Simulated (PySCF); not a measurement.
```xyz
5
charge -1, multiplicity 1
C     0.2582   -0.1477   -1.1412
S     0.8801   -1.6651   -2.0379
H    -0.0633   -0.4681   -0.1099
H     1.1058    0.5780   -1.1815
H    -0.5474    0.3287   -1.7290
```

Geometry: a frame of a GFN2-xTB molecular-dynamics simulation, not a minimum.

What structure does this define?

It has 5 atoms: 1 carbon, 3 hydrogen and 1 sulfur (CH₃S⁻). SMILES: `C[S-]`. Coordination: 1 C tetrahedral.

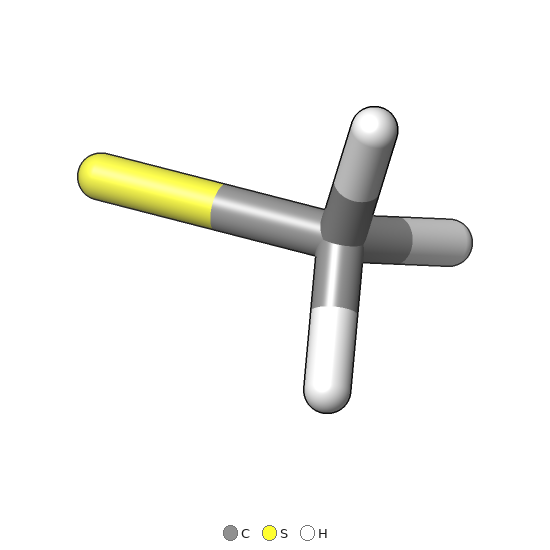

Cost: the TDDFT PBE0/def2-SVPD run behind this (5 atoms in its input) took 2 s of wall time on one thread of Intel Xeon Platinum 8259CL, with a peak memory of 0.32 GiB. The host was shared, so the time is rough.
